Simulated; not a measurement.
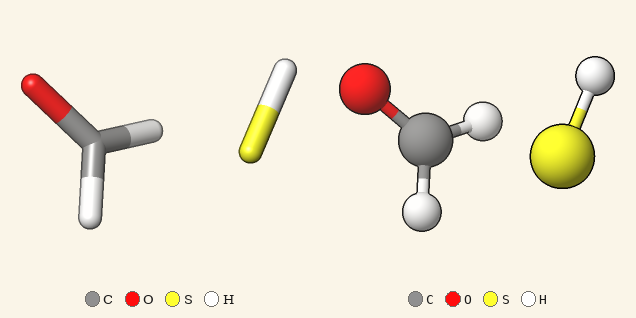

Both panels show the same species.

Charge −1, singlet. Computed geometry: PBE0-D4/def2-TZVPD optimisation. No frequency run is at hand to confirm it as a minimum.

Give the formula.

CH3OS(-), 6 atoms: 1 carbon, 3 hydrogen, 1 oxygen and 1 sulfur. Judged by distances it falls into 2 fragments: CH2O, HS.

Give the symmetry (Schoenflies symbol).

C1.

Count the bonded pairs by element.

2 C–H, 1 C–O, 1 S–H. Sticks follow a distance rule.

How many atoms are distinct by symmetry?

6: 1 C, 1 O, 1 S, 1 H, 1 H, 1 H.

The PBE0-D4/def2-TZVPD run behind this (6 atoms in its input) took 35 s on 2 threads of Arm Neoverse V1. The host was shared with other jobs. The program was a development build.
